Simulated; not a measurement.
**singlet SrF+: levels of theory compared**

Wanted: a comparison of 6 runs (BHLYP/STO-3G, r2SCAN/STO-3G, r2SCAN0/STO-3G, revPBE/STO-3G, wB97M-V/STO-3G, wB97X/STO-3G) of singlet SrF+. 

Program for the calculation: unnamed code.

4 further runs of the same task are left out: 4 that didn't finish.

### Step 1. Starting point

The species is SrF+ (2 atoms), meant as a singlet with charge +1. SMILES of the parent species: `[F][Sr]`. The shape is that of a PBE0-D4/def2-TZVP optimisation. That shape belongs to the parent species and isn't relaxed for this state.

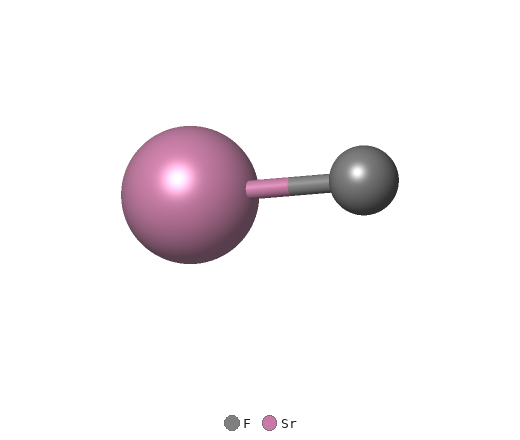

Viewed from a chosen angle; fluorine grey, strontium pink.

### Step 2. A single-point energy at BHLYP/STO-3G (run 1)

Input file input.yaml:

```yaml
crystal:
  periodic: [false, false, false]
  atoms:
    - symbol: F
      position_ang: [0.000000, 0.000000, -0.069330]
    - symbol: Sr
      position_ang: [-0.000000, -0.000000, 2.012350]
basis:
  gaussian:
    orbitals: STO-3G
total_charge: 1
hamiltonian:
  xc: {name: BHLYP}
accuracy: high
```

Command:

```sh
$ dft run input.yaml --threads 1 --pin off --max-ram 3480MiB --events-out events.jsonl --progress --plain --runs-dir runs
```

Standard output:

```text
Warning: RAYON_NUM_THREADS=1 ignored (pool sized by the plan → 1); use --threads N
Functional definition: BHLYP
  name "BHLYP"
  parameter a = 0.5
  exchange = (1 - a)*b88_x + a*exact_x
  correlation = lyp_c
384 factors; integrals over basis functions are off by at most 4.4e-9 eV
mean field evaluation 1: about -87041.6263 eV, gradient 2.0e1 eV
mean field evaluation 2: about -86898.7532 eV, gradient 2.3e2 eV
mean field evaluation 4: about -87038.2848 eV, gradient 4.9e1 eV
mean field evaluation 8: about -87047.0415 eV, gradient 3.1e-1 eV
mean field -87047.04249499 eV, -3198.9198090864 hartree, gradient 5.4e-8 eV, S^2 0.000000; 0 other end points of the search recorded, 0 dependent functions left out
reference -87047.04251115 eV, -3198.9198096800 hartree; 23, 23 occupied and 4, 4 virtual orbitals, 384 factors
Total energy: -87047.04251115 eV, -3198.9198096800 hartree
```

Wall time 1.5 s (1 thread of Arm Neoverse V1, shared host); peak memory 0.1 GiB.

### Step 3. A single-point energy at r2SCAN/STO-3G (run 2)

Edit input.yaml of step 2 so:

```diff
@@ -12,3 +12,3 @@
 hamiltonian:
-  xc: {name: BHLYP}
+  xc: {name: r2SCAN}
 accuracy: high
```

Command:

```sh
$ dft run input.yaml --threads 1 --pin off --max-ram 3480MiB --events-out events.jsonl --progress --plain --runs-dir runs
```

Standard output:

```text
Warning: RAYON_NUM_THREADS=1 ignored (pool sized by the plan → 1); use --threads N
Functional definition: r2SCAN
  name "r2SCAN"
  parameter k0 = 0.174
  parameter k1 = 0.065
  parameter a1 = 4.9479
  exchange = r2scan_x(k0 = k0, k1 = k1, a1 = a1)
  correlation = r2scan_c
384 factors; integrals over basis functions are off by at most 4.4e-9 eV
mean field evaluation 1: about -87039.0322 eV, gradient 2.1e1 eV
mean field evaluation 2: about -86757.0061 eV, gradient 1.8e2 eV
mean field evaluation 4: about -87003.1686 eV, gradient 1.2e2 eV
mean field evaluation 8: about -87045.4767 eV, gradient 7.3e-4 eV
mean field -87045.47669486 eV, -3198.8622669928 hartree, gradient 8.4e-9 eV, S^2 0.000000; 0 other end points of the search recorded, 0 dependent functions left out
reference -87045.47669526 eV, -3198.8622670076 hartree; 23, 23 occupied and 4, 4 virtual orbitals, 384 factors
Total energy: -87045.47669526 eV, -3198.8622670076 hartree
```

It took 3.6 s on 1 thread of Arm Neoverse V1, shared host; peak memory 0.15 GiB.

Run 3 isn't shown in full; the table further down has it.

### Step 4. A single-point energy at revPBE/STO-3G (run 4)

Input file run.yaml:

```yaml
crystal:
  periodic: [false, false, false]
  atoms:
    - {symbol: F, position_ang: [0.000000, 0.000000, -0.069330]}
    - {symbol: Sr, position_ang: [-0.000000, -0.000000, 2.012350]}
basis:
  gaussian:
    orbitals: STO-3G
accuracy: high
total_charge: 1
magnetization:
  spin_polarized: false
hamiltonian:
  xc: {name: revPBE}
```

Command:

```sh
$ dft run run.yaml --threads 1 --pin off --max-ram 3480MiB --events-out events.jsonl --progress --plain --runs-dir runs
```

Standard output:

```text
Warning: RAYON_NUM_THREADS=1 ignored (pool sized by the plan → 1); use --threads N
Functional definition: revPBE
  name "revPBE"
  parameter kappa = 1.245
  parameter beta = 0.06672455060314922
  exchange = pbe_x(kappa = kappa, mu = beta*pi^2/3)
  correlation = pbe_c(beta = beta)
384 factors; integrals over basis functions are off by at most 4.4e-9 eV
mean field evaluation 1: about -87028.9137 eV, gradient 2.2e1 eV
mean field evaluation 2: about -86731.5940 eV, gradient 1.6e2 eV
mean field evaluation 4: about -86980.6940 eV, gradient 1.4e2 eV
mean field evaluation 8: about -87036.3006 eV, gradient 8.3e-2 eV
mean field evaluation 16: about -87008.0374 eV, gradient 4.2e1 eV
mean field -87036.30067465 eV, -3198.5250544699 hartree, gradient 1.9e-8 eV, S^2 0.000000; 0 other end points of the search recorded, 0 dependent functions left out
reference -87036.30067693 eV, -3198.5250545537 hartree; 23, 23 occupied and 4, 4 virtual orbitals, 384 factors
Total energy: -87036.30067693 eV, -3198.5250545537 hartree
```

Wall time 1.3 s (1 thread of Arm Neoverse V1, shared host); peak memory 0.1 GiB.

Run 5 isn't shown in full; the table further down has it.

### Step 5. The energy at wB97X/STO-3G (run 6)

Input file input.yaml:

```yaml
crystal:
  periodic: [false, false, false]
  atoms:
    - {symbol: F, position_ang: [0.000000, 0.000000, -0.069330]}
    - {symbol: Sr, position_ang: [-0.000000, -0.000000, 2.012350]}
basis:
  gaussian:
    orbitals: STO-3G
accuracy: high
hamiltonian:
  xc: {name: wB97X}
total_charge: 1
```

Command:

```sh
$ dft run input.yaml --threads 1 --pin off --max-ram 3480MiB --events-out events.jsonl --progress --plain --runs-dir runs
```

Standard output, shortened:

```text
Warning: RAYON_NUM_THREADS=1 ignored (pool sized by the plan → 1); use --threads N
Functional definition: wB97X
  name "wB97X"
[...]
      + exact_x_lr(omega)
[...]
      + integral(e_c_pw_opposite_spin*poly(b97_u_opposite, 1, cos1, cos2, cos3, cos4))
384 factors; integrals over basis functions are off by at most 4.4e-9 eV
105 factors; integrals over basis functions are off by at most 5.7e-10 eV
[...]
mean field -87045.74311291 eV, -3198.8720576755 hartree, gradient 3.5e-9 eV, S^2 0.000000; 0 other end points of the search recorded, 0 dependent functions left out
reference -87045.74311126 eV, -3198.8720576149 hartree; 23, 23 occupied and 4, 4 virtual orbitals, 384 factors
Total energy: -87045.74311126 eV, -3198.8720576149 hartree
```

It took 6.6 s on 1 thread of Arm Neoverse V1, shared host; peak memory 0.29 GiB.

### Step 6. All runs side by side

```
run           level   energy (Eh)  wall time
  1    BHLYP/STO-3G  -3198.919810      1.5 s
  2   r2SCAN/STO-3G  -3198.862267      3.6 s
  3  r2SCAN0/STO-3G  -3198.933063      3.9 s
  4   revPBE/STO-3G  -3198.525055      1.3 s
  5  wB97M-V/STO-3G  -3198.922075       21 s
  6    wB97X/STO-3G  -3198.872058      6.6 s
```

### Step 7. Results

```
           quantity           value
run 6: total energy  -3198.87206 Eh
```

**Reading.** Totals of different functionals can't be ranked against each other. In runs 1, 2, 3, 4, 5, 6 the basis is minimal, so the values are rough. In runs 1, 2, 3, 4, 5, 6 relativity is left out where basis or elements ask for it. All runs together took 38 s, the longest 21 s.
